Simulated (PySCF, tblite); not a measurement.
# C₇H₁₄Ge: infrared bands, NMR shifts and electronic excitations in gas and solvents, part 2 of 2

tblite 0.8.0 and PySCF 2.14.0. Atoms count from 0.

### Step 6. Ultraviolet spectrum: wB97X-D/def2-SVPD

The job: settings as JSON, then the geometry in Å.

```
{"job": {"kind": "uv", "xc": "wB97X-D", "basis": "def2-SVPD", "ip": true}, "charge": 0, "multiplicity": 1}
C     -2.419325    -0.639129    -0.937282
C     -1.506825    -0.430869     0.266919
C     -1.523042     1.014509     0.753654
Ge     0.334964    -1.007325    -0.131734
C      1.590400    -0.637741     1.346518
C      2.409519     0.499341     0.800958
C      2.251451     0.903582    -0.469167
C      1.253161     0.228159    -1.368481
H     -2.429664    -1.687891    -1.274172
H     -3.459901    -0.355093    -0.703703
H     -2.101033    -0.019963    -1.792893
H     -1.850055    -1.085616     1.088224
H     -2.546153     1.334653     1.015265
H     -0.892333     1.162346     1.643973
H     -1.156337     1.704699    -0.024242
H      0.336910    -2.478233    -0.606075
H      1.076366    -0.364584     2.283476
H      2.220314    -1.512389     1.582898
H      3.145639     0.991883     1.447441
H      2.858610     1.727317    -0.863172
H      1.749813    -0.306225    -2.196151
H      0.564943     0.952053    -1.837052
```

Method: TDDFT wB97X-D/def2-SVPD, vertical, gas phase, core orbitals frozen in the response.

The log of the run:

```text
coarse grid: 78288 points
cycle   1  E = -2351.6515614843  dE =  2.750e-01  |g| = 4.598e-01  |ddm| = 7.374e+00
cycle   2  E = -2351.6698921456  dE = -1.833e-02  |g| = 4.082e-01  |ddm| = 1.422e+00
cycle   3  E = -2351.6943417735  dE = -2.445e-02  |g| = 3.295e-02  |ddm| = 6.837e-01
cycle   4  E = -2351.6945850206  dE = -2.432e-04  |g| = 1.346e-02  |ddm| = 1.197e-01
cycle   5  E = -2351.6946278401  dE = -4.282e-05  |g| = 2.661e-03  |ddm| = 4.009e-02
cycle   6  E = -2351.6946299733  dE = -2.133e-06  |g| = 7.134e-04  |ddm| = 1.078e-02
final grid: 166704 points
cycle   7  E = -2351.6939508544  dE = -2.326e-06  |g| = 6.990e-04  |ddm| = 2.507e-02
cycle   8  E = -2351.6939509128  dE = -5.846e-08  |g| = 6.255e-04  |ddm| = 3.642e-03
cycle   9  E = -2351.6939510096  dE = -9.679e-08  |g| = 1.135e-04  |ddm| = 1.163e-03
cycle  10  E = -2351.6939510138  dE = -4.133e-09  |g| = 4.569e-05  |ddm| = 4.275e-04
cycle  11  E = -2351.6939510144  dE = -6.694e-10  |g| = 1.151e-05  |ddm| = 1.627e-04
converged SCF energy = -2351.6939510144

Static polarisability (au): isotropic 109.862, principal 100.027 107.674 121.886

Singlet excitations
state   eV       nm        f      main configurations
  1   6.9145    179.3   0.01306   H->L 0.56, H->L+3 0.32
  2   6.9776    177.7   0.13860   H->L+1 0.89
  3   7.1337    173.8   0.00241   H-2->L+1 0.91
  4   7.5049    165.2   0.01871   H->L+2 0.74, H-1->L+2 0.08
  5   7.5943    163.3   0.00770   H-1->L 0.45, H->L+3 0.19, H->L 0.14
  6   7.6634    161.8   0.00931   H-1->L+1 0.62, H-3->L+1 0.21
  7   7.9252    156.4   0.01431   H-2->L 0.40, H-1->L+2 0.19
  8   7.9391    156.2   0.00579   H->L+5 0.42, H-2->L 0.13, H->L+6 0.09
  9   7.9804    155.4   0.00781   H-1->L+2 0.35, H-2->L 0.14, H-2->L+3 0.09
 10   8.0238    154.5   0.00482   H->L+4 0.31, H->L+3 0.15, H-1->L 0.11

Triplet excitations (Tamm-Dancoff, eV): 4.3888 6.9044 7.0053 7.3343
Vertical ionisation energy (delta-SCF) = 8.8693 eV
```

Run time: 9.7 min. Hardware: 1 thread of Arm Neoverse V1, shared host; peak memory 1.4 GiB.

Frontier orbitals and where they lie:

| orbital | eV | atoms |
| --- | --- | --- |
| HOMO−3 | -10.42 | Ge3 29 %, H15 27 %, C4 9 % |
| HOMO−2 | -9.67 | C4 25 %, C7 24 %, Ge3 21 % |
| HOMO−1 | -9.47 | C1 28 %, Ge3 17 %, C0 7 % |
| HOMO | -8.74 | C5 29 %, C6 29 %, C4 8 % |
| LUMO | 2.18 | Ge3 25 %, C0 8 %, C2 6 % |
| LUMO+1 | 2.33 | C5 30 %, C6 30 %, C4 7 % |
| LUMO+2 | 2.54 | Ge3 22 %, H15 9 %, C4 8 % |

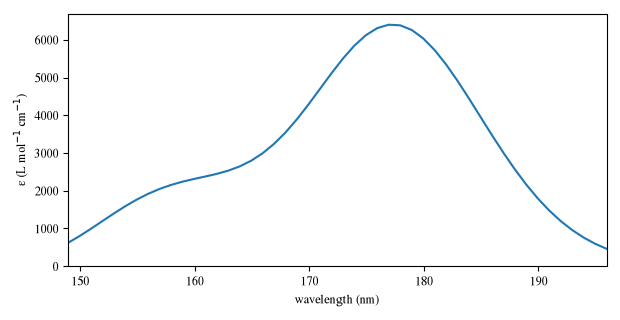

Absorption spectrum: each of the 10 states is a Gaussian band of 0.4 eV half-width at 1/e. Beyond the last state computed it falls off for lack of states.

Ground-state properties from the same run:

| property | computed |
| --- | --- |
| dipole moment (D) | 0.49 |
| polarisability (Å³) | 16.28 |
| HOMO–LUMO gap (eV) | 10.92 |
| −ε(HOMO) (eV) | 8.74 |

### Step 7. Nuclear shieldings: wB97X-D/pcSseg-1

The job, as its differences from that of step 6:

```diff
@@ -1,2 +1,2 @@
-{"job": {"kind": "uv", "xc": "wB97X-D", "basis": "def2-SVPD", "ip": true}, "charge": 0, "multiplicity": 1}
+{"job": {"kind": "nmr", "xc": "wB97X-D", "basis": "pcSseg-1", "pop": false}, "charge": 0, "multiplicity": 1}
 C     -2.419325    -0.639129    -0.937282
```

Method: GIAO wB97X-D/pcSseg-1 NMR shielding, non-relativistic, gas phase.

The log of the run:

```text
coarse grid: 78288 points
cycle   1  E = -2351.8256583924  dE =  2.702e-01  |g| = 8.437e-01  |ddm| = 4.133e+00
cycle   2  E = -2351.8419955016  dE = -1.634e-02  |g| = 7.304e-01  |ddm| = 7.709e-01
cycle   3  E = -2351.8893540244  dE = -4.736e-02  |g| = 6.644e-02  |ddm| = 4.024e-01
cycle   4  E = -2351.8898187571  dE = -4.647e-04  |g| = 1.360e-02  |ddm| = 5.687e-02
cycle   5  E = -2351.8898607818  dE = -4.202e-05  |g| = 4.807e-03  |ddm| = 1.707e-02
cycle   6  E = -2351.8898676723  dE = -6.891e-06  |g| = 6.772e-04  |ddm| = 7.547e-03
final grid: 166704 points
cycle   7  E = -2351.8893421088  dE = -2.479e-06  |g| = 7.458e-04  |ddm| = 3.630e-03
cycle   8  E = -2351.8893421716  dE = -6.274e-08  |g| = 6.205e-04  |ddm| = 1.151e-03
cycle   9  E = -2351.8893422627  dE = -9.112e-08  |g| = 1.202e-04  |ddm| = 5.301e-04
cycle  10  E = -2351.8893422664  dE = -3.723e-09  |g| = 4.967e-05  |ddm| = 1.578e-04
cycle  11  E = -2351.8893422671  dE = -7.167e-10  |g| = 1.089e-05  |ddm| = 5.994e-05
converged SCF energy = -2351.8893422671

GIAO shielding tensors (ppm)
atom      isotropic    diamagn.    paramagn.     s11        s22        s33       span
  0 C      164.256     245.937     -81.681    148.968    157.822    185.978     37.010
  1 C      169.058     249.812     -80.754    166.831    167.742    172.601      5.769
  2 C      166.417     248.149     -81.731    153.505    159.873    185.874     32.368
  3 Ge    1349.688    2756.280   -1406.592   1243.389   1389.815   1415.859    172.470
  4 C      169.203     253.234     -84.031    157.929    160.573    189.109     31.180
  5 C       42.787     255.313    -212.526    -70.402     59.536    139.226    209.628
  6 C       42.481     255.044    -212.563    -70.487     58.463    139.465    209.952
  7 C      172.498     252.152     -79.654    158.278    164.137    195.079     36.801
  8 H       30.156      29.415       0.742     24.919     28.194     37.356     12.436
  9 H       30.206      28.437       1.769     25.541     27.115     37.962     12.421
 10 H       30.535      30.470       0.064     25.700     30.018     35.886     10.186
 11 H       30.510      32.672      -2.162     26.673     28.015     36.842     10.168
 12 H       30.311      29.898       0.413     25.525     27.259     38.149     12.624
 13 H       30.359      32.046      -1.687     24.344     30.261     36.472     12.128
 14 H       30.716      32.236      -1.520     25.928     30.638     35.582      9.654
 15 H       26.906      30.767      -3.861     20.530     21.692     38.497     17.967
 16 H       30.018      32.325      -2.307     25.069     28.378     36.608     11.539
 17 H       29.809      30.134      -0.325     24.548     26.616     38.264     13.715
 18 H       25.313      29.084      -3.771     22.584     26.010     27.345      4.761
 19 H       25.303      29.216      -3.913     22.547     26.190     27.172      4.624
 20 H       29.929      30.227      -0.298     24.622     26.754     38.413     13.791
 21 H       29.957      32.418      -2.461     24.653     29.008     36.209     11.556
```

Wall time 79 s (1 thread of Arm Neoverse V1, shared host); peak memory 1.2 GiB.

In short: δ C5 141.9, C0 19.2, C1 15.5, C4 13.7, H18 6.07, H15 4.47 ppm (means over like atoms).

### Step 8. Shielding tensors: PBE0/pcSseg-1 in acetone

The job, as its differences from that of step 7:

```diff
@@ -1,2 +1,2 @@
-{"job": {"kind": "nmr", "xc": "wB97X-D", "basis": "pcSseg-1", "pop": false}, "charge": 0, "multiplicity": 1}
+{"job": {"kind": "nmr", "xc": "PBE0", "basis": "pcSseg-1", "solvent": "acetone", "pop": true}, "charge": 0, "multiplicity": 1}
 C     -2.419325    -0.639129    -0.937282
```

Method: GIAO PBE0/pcSseg-1 NMR shielding, non-relativistic, IEF-PCM acetone.

The log of the run:

```text
coarse grid: 78288 points
cycle   1  E = -2351.2117461582  dE = -5.913e-03  |g| = 9.527e-01  |ddm| = 4.174e+00
cycle   2  E = -2351.1741261201  dE =  3.762e-02  |g| = 1.003e+00  |ddm| = 1.132e+00
cycle   3  E = -2351.3103570660  dE = -1.362e-01  |g| = 8.287e-02  |ddm| = 6.947e-01
cycle   4  E = -2351.3115696557  dE = -1.213e-03  |g| = 2.169e-02  |ddm| = 7.986e-02
cycle   5  E = -2351.3116751743  dE = -1.055e-04  |g| = 5.618e-03  |ddm| = 2.059e-02
cycle   6  E = -2351.3116824927  dE = -7.318e-06  |g| = 1.279e-03  |ddm| = 6.140e-03
final grid: 166704 points
cycle   7  E = -2351.3116230392  dE =  1.875e-07  |g| = 1.760e-03  |ddm| = 3.972e-03
cycle   8  E = -2351.3116219704  dE =  1.069e-06  |g| = 2.715e-03  |ddm| = 3.661e-03
cycle   9  E = -2351.3116238294  dE = -1.859e-06  |g| = 1.961e-04  |ddm| = 2.173e-03
cycle  10  E = -2351.3116238393  dE = -9.887e-09  |g| = 4.163e-05  |ddm| = 1.977e-04
cycle  11  E = -2351.3116238396  dE = -3.515e-10  |g| = 4.880e-06  |ddm| = 3.840e-05
converged SCF energy = -2351.3116238396

GIAO shielding tensors (ppm)
atom      isotropic    diamagn.    paramagn.     s11        s22        s33       span
  0 C      164.749     246.491     -81.741    148.917    158.149    187.182     38.266
  1 C      167.466     249.343     -81.877    165.240    166.112    171.047      5.807
  2 C      167.217     248.805     -81.588    153.950    160.299    187.401     33.451
  3 Ge    1352.622    2756.287   -1403.665   1247.752   1391.344   1418.769    171.016
  4 C      167.872     253.274     -85.402    156.044    158.866    188.707     32.664
  5 C       42.820     255.261    -212.441    -67.126     56.802    138.784    205.910
  6 C       42.581     254.982    -212.401    -67.062     55.776    139.028    206.090
  7 C      171.348     252.014     -80.666    156.365    162.659    195.021     38.656
  8 H       30.010      29.318       0.691     24.721     28.055     37.253     12.533
  9 H       30.076      28.352       1.724     25.395     26.944     37.889     12.495
 10 H       30.357      30.236       0.121     25.498     29.858     35.714     10.216
 11 H       30.154      32.378      -2.225     26.277     27.634     36.550     10.273
 12 H       30.176      29.772       0.404     25.375     27.074     38.080     12.705
 13 H       30.208      31.827      -1.618     24.138     30.103     36.383     12.245
 14 H       30.598      31.980      -1.382     25.771     30.539     35.483      9.712
 15 H       26.872      30.743      -3.870     20.526     21.674     38.417     17.891
 16 H       29.663      31.908      -2.245     24.658     28.013     36.319     11.661
 17 H       29.523      29.989      -0.466     24.171     26.355     38.043     13.871
 18 H       25.039      29.141      -4.102     22.286     25.758     27.074      4.789
 19 H       25.033      29.257      -4.223     22.254     25.932     26.915      4.661
 20 H       29.655      30.036      -0.381     24.252     26.501     38.212     13.960
 21 H       29.594      31.896      -2.301     24.218     28.651     35.913     11.695
```

It took 69 s on 1 thread of Arm Neoverse V1, shared host; peak memory 1.3 GiB.

Key values: δ C5 142.7, C0 19.4, C1 18.0, C4 15.8, H18 6.20, H15 4.37 ppm (means over like atoms).

### Step 9. Shielding tensors: PBE0/pcSseg-1 in dimethylsulfoxide

The job, as its differences from that of step 8:

```diff
@@ -1,2 +1,2 @@
-{"job": {"kind": "nmr", "xc": "PBE0", "basis": "pcSseg-1", "solvent": "acetone", "pop": true}, "charge": 0, "multiplicity": 1}
+{"job": {"kind": "nmr", "xc": "PBE0", "basis": "pcSseg-1", "solvent": "dimethylsulfoxide", "pop": false}, "charge": 0, "multiplicity": 1}
 C     -2.419325    -0.639129    -0.937282
```

Method: GIAO PBE0/pcSseg-1 NMR shielding, non-relativistic, IEF-PCM dimethylsulfoxide.

The log of the run:

```text
coarse grid: 78288 points
cycle   1  E = -2351.2119800421  dE = -6.126e-03  |g| = 9.525e-01  |ddm| = 4.174e+00
cycle   2  E = -2351.1747084248  dE =  3.727e-02  |g| = 1.002e+00  |ddm| = 1.130e+00
cycle   3  E = -2351.3105025310  dE = -1.358e-01  |g| = 8.261e-02  |ddm| = 6.926e-01
cycle   4  E = -2351.3116997962  dE = -1.197e-03  |g| = 2.153e-02  |ddm| = 7.921e-02
cycle   5  E = -2351.3118038519  dE = -1.041e-04  |g| = 5.580e-03  |ddm| = 2.040e-02
cycle   6  E = -2351.3118110970  dE = -7.245e-06  |g| = 1.253e-03  |ddm| = 6.088e-03
final grid: 166704 points
cycle   7  E = -2351.3117517194  dE =  1.540e-07  |g| = 1.705e-03  |ddm| = 3.936e-03
cycle   8  E = -2351.3117507547  dE =  9.647e-07  |g| = 2.604e-03  |ddm| = 3.534e-03
cycle   9  E = -2351.3117524605  dE = -1.706e-06  |g| = 1.894e-04  |ddm| = 2.086e-03
cycle  10  E = -2351.3117524696  dE = -9.174e-09  |g| = 4.128e-05  |ddm| = 1.906e-04
cycle  11  E = -2351.3117524700  dE = -3.515e-10  |g| = 4.917e-06  |ddm| = 3.801e-05
converged SCF energy = -2351.3117524700

GIAO shielding tensors (ppm)
atom      isotropic    diamagn.    paramagn.     s11        s22        s33       span
  0 C      164.789     246.508     -81.719    148.947    158.194    187.226     38.279
  1 C      167.469     249.325     -81.856    165.220    166.129    171.058      5.838
  2 C      167.264     248.833     -81.568    153.983    160.341    187.470     33.487
  3 Ge    1352.571    2756.284   -1403.713   1247.657   1391.281   1418.775    171.118
  4 C      167.890     253.280     -85.391    156.047    158.882    188.740     32.692
  5 C       42.793     255.282    -212.489    -67.157     56.714    138.822    205.979
  6 C       42.555     255.004    -212.449    -67.091     55.690    139.065    206.156
  7 C      171.360     252.019     -80.659    156.368    162.670    195.041     38.673
  8 H       30.011      29.319       0.692     24.720     28.057     37.256     12.536
  9 H       30.076      28.351       1.724     25.393     26.944     37.891     12.497
 10 H       30.352      30.233       0.119     25.492     29.854     35.710     10.218
 11 H       30.147      32.370      -2.223     26.269     27.627     36.546     10.277
 12 H       30.175      29.772       0.404     25.372     27.072     38.082     12.710
 13 H       30.208      31.829      -1.621     24.138     30.102     36.384     12.246
 14 H       30.597      31.983      -1.386     25.771     30.538     35.483      9.712
 15 H       26.878      30.751      -3.873     20.533     21.681     38.420     17.887
 16 H       29.654      31.898      -2.243     24.645     28.004     36.314     11.669
 17 H       29.521      29.987      -0.467     24.167     26.353     38.043     13.876
 18 H       25.033      29.145      -4.112     22.281     25.751     27.068      4.788
 19 H       25.027      29.261      -4.234     22.249     25.924     26.909      4.660
 20 H       29.653      30.034      -0.381     24.248     26.500     38.211     13.963
 21 H       29.585      31.884      -2.300     24.205     28.641     35.908     11.703
```

Run time: 65 s. Hardware: 1 thread of Arm Neoverse V1, shared host; peak memory 1.3 GiB.

In short: δ C5 142.8, C0 19.5, C1 18.0, C4 15.9, H18 6.21, H15 4.36 ppm (means over like atoms).

### Step 10. Run by run: NMR shifts

Shifts (ppm) of some atoms, chosen among heavy atoms and hydrogens apart, means over like atoms, with basis size and wall time:

| run | C5 | C0 | C1 | C4 | H16 | H11 | Ge3 | functions | time |
| --- | --- | --- | --- | --- | --- | --- | --- | --- | --- |
| PBE0/pcSseg-1 | 141.3 | 19.2 | 17.0 | 15.1 | 1.49 | 0.99 | -23 | 230 | 59 s |
| wB97X-D/pcSseg-1 | 141.9 | 19.2 | 15.5 | 13.7 | 1.39 | 0.87 | -20 | 230 | 79 s |
| PBE0/pcSseg-1 in acetone | 142.7 | 19.4 | 18.0 | 15.8 | 1.61 | 1.09 | -23 | 230 | 69 s |
| PBE0/pcSseg-1 in dimethylsulfoxide | 142.8 | 19.5 | 18.0 | 15.9 | 1.62 | 1.09 | -23 | 230 | 65 s |

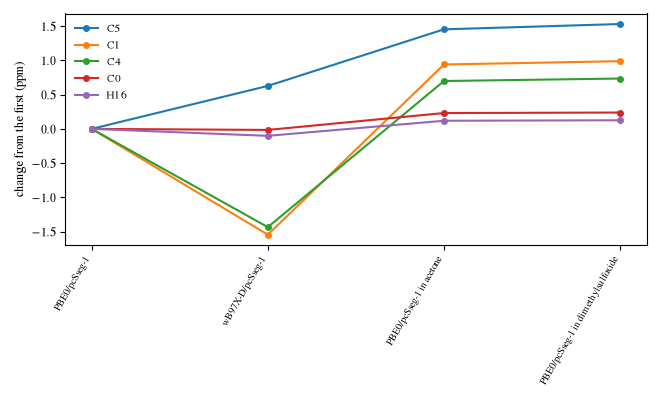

How five of the tabulated atoms move from run to run.

The continuum's effect on the ground state:

| solvent | ε | polarisation energy (Eh) | μ (D) |
| --- | --- | --- | --- |
| acetone | 20.49 | -0.0027 | 0.67 |
| dimethylsulfoxide | 46.83 | -0.0028 | 0.68 |

### Step 11. What came out

The summary covers parts 1 to 2.

| quantity | value |
| --- | --- |
| strongest single infrared mode (GFN2-xTB) | 1854 cm⁻¹, 528 km/mol |
| zero-point energy (GFN2-xTB) | 115.9 kcal/mol |
| point group | C1 |
| rotational constants (main isotopes) | 2.42, 1.08, 1.05 GHz |
| ¹³C shifts against TMS (PBE0/pcSseg-1, means over atoms taken as alike) | 141.3, 19.2, 17.0, 15.1 ppm |
| ¹H shifts against TMS (PBE0/pcSseg-1, means over atoms taken as alike) | 6.11, 4.51, 1.62, 1.49, 1.01, 0.99 ppm |
| ⁷³Ge shifts against GeMe4 (PBE0/pcSseg-1) | -23 ppm |
| lowest singlet (wB97X-D/def2-SVPD) | 6.91 eV (179 nm), f = 0.013 |
| brightest single state of those computed | state 2, 6.98 eV, f = 0.139 |
| lowest triplet | 4.39 eV |
| vertical ionisation energy (ΔSCF) | 8.87 eV |
| range of the shift of C5 (PBE0/pcSseg-1 runs) | 141.3 to 142.8 ppm |

**Reading.** Relaxing lowered the energy by 0.912 eV in 212 steps; the close pair that moved most is C1–Ge3, from 1.929 to 2.015 Å (GFN2-xTB). All 60 modes are real, so the xTB geometry is a minimum. The strongest single mode, at 1854 cm⁻¹, moves mainly H15. Unscaled tight-binding wavenumbers are off by several per cent, some by more. Its intensities can rank the bands wrongly. C5, C6 (mean) (alkene CH) lies farthest downfield among carbon, at 141.3 ppm; as expected for a trigonal carbon in a double bond. H18, H19 (mean) (hydrogen on an alkene CH) lies farthest downfield among hydrogen, at 6.11 ppm; attached to an sp2 carbon and in the plane of the double bond. At PBE0/pcSseg-1: The widest tensor belongs to C5, C6: span 205 ppm, with a paramagnetic part of -212 ppm. The lowest singlet, at 6.91 eV, is HOMO→LUMO 0.56, HOMO→LUMO+3 0.32 and is weak; of the 10 states computed, the strongest absorption comes from state 2 at 6.98 eV. The lowest triplet lies 2.53 eV below the lowest singlet (triplets in Tamm-Dancoff, singlets in full TDDFT). The orbital energy would give 8.74 eV for ionisation, ΔSCF gives 8.87 eV. At one level, PBE0/pcSseg-1: Across the 3 runs the shift of C5 (with its like atoms) moves most, between 141.3 (PBE0/pcSseg-1) and 142.8 ppm (PBE0/pcSseg-1 in dimethylsulfoxide). Most of that comes from the computed reference, not from the atom's own shielding. The continuum holds electrostatics alone: no hydrogen bonds to the solvent, and the gas-phase geometry is kept. Spin-orbit coupling is left out, which matters for shieldings and couplings at and beside the heavy atoms.
